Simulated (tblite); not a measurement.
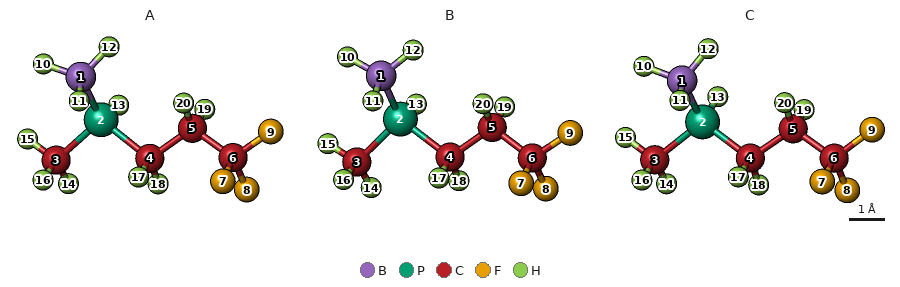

3 geometries from one relaxation of C₄H₁₁BF₃P, in shuffled order. Style: ball-and-stick. Shown at a tilt.

Method: GFN2-xTB geometry optimisation, gas phase (tblite). 

Q: Order the frames from highest to lowest energy.

A: C, A, B. They are steps 0, 15, 71, at +53.1 kJ/mol, +2.17 kJ/mol relative to the last. H10 moves most after the best rigid fit: 0.30 Å. By element the largest moves are H 0.30 Å, B 0.16 Å, P 0.13 Å, F 0.12 Å, C 0.10 Å. Among the contacts that change: C6–F7 1.383 → 1.341 Å, C3–H15 1.121 → 1.089 Å, B1–P2 1.885 → 1.911 Å, P2–C4 1.825 → 1.849 Å. Bond angles that change, for instance: B1–P2–H13 109.9° → 121.7°, C4–P2–H13 109.3° → 98.7°, C3–P2–H13 109.2° → 99.9°. Over 71 geometry steps the energy falls by 53.1 kJ/mol. The run took 0.46 s on 1 thread of Arm Neoverse V2, on a shared host.
